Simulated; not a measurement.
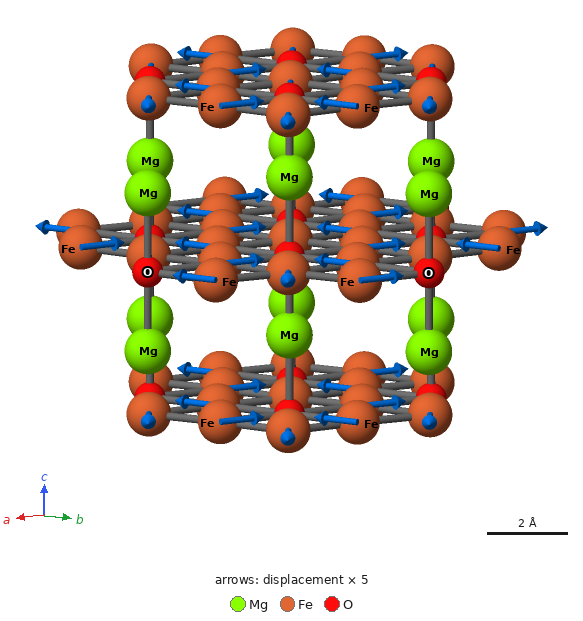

This is a relaxation of crystalline MgFe$_{3}$O (a generated structure, set up in P-62m) (coarse preliminary run). The starting structure is drawn; blue arrows show the displacements (the part carried along by the change of the cell is left out), magnified 5 times.

A ball-and-stick model of the atoms within 5.8 Å of the atom that moves most (axes of the cell of the calculation), seen from a free direction.

All numbers below come from DFT PBE, scalar-relativistic, plane waves, PAW. (plane-wave cutoff 420 eV; k-point mesh 6 × 6 × 4; occupations gaussian; smearing width 0.1 eV; collinear spin; cell and atoms relaxed; force threshold 0.04 eV/Å; at most 70 steps)

What happened in the run?

The energy falls by 597 meV per atom in 13 accepted moves (17 points after the start). The largest force component goes from 0.8 to 0.025 eV/Å. Pressure: 41.75 GPa at the start and 0.09 GPa at the end. The line search rejected the trial steps at points 7, 10 of the run. At 2 points the geometry stayed and the basis and grid were re-selected for the new cell (energy shift of 32.1 meV per atom at most each time). The largest moves relative to the cell, 0.26 Å, are those of Fe atoms. Mg and O stay in place. The drawn cell changes as follows: a = b 4.087 → 4.681 Å (+14.5 %), c 4.058 → 3.912 Å (−3.6 %); the volume changes by +26.5 %. Some distances before and after: Fe–O 2.094 → 2.654 Å, Fe–Fe 2.045 → 2.403 Å, Mg–O 2.029 → 1.956 Å, Fe–O 1.993 → 2.027 Å. Bond angles that change, for instance: Fe–Fe–Fe 115.1° → 93.9°, Fe–Fe–Fe 124.9° → 146.1°, Fe–Fe–Fe 175.1° → 153.9°. The space group stays P-62m (No. 189).

Limits of the set-up: the k-point mesh is coarse for a cell with partly filled bands.

Timing: the PBE cell relaxation behind this (5 atoms in its input) took 10 min on one thread of AMD EPYC (Zen 3), with a peak memory of 0.41 GiB. Launch command: `dft run input.yaml --threads 1 --pin off --max-ram 2560MiB --backend cpu --events-out ev --progress --plain --runs-dir out`. The host was shared with other jobs. The program was a development build.
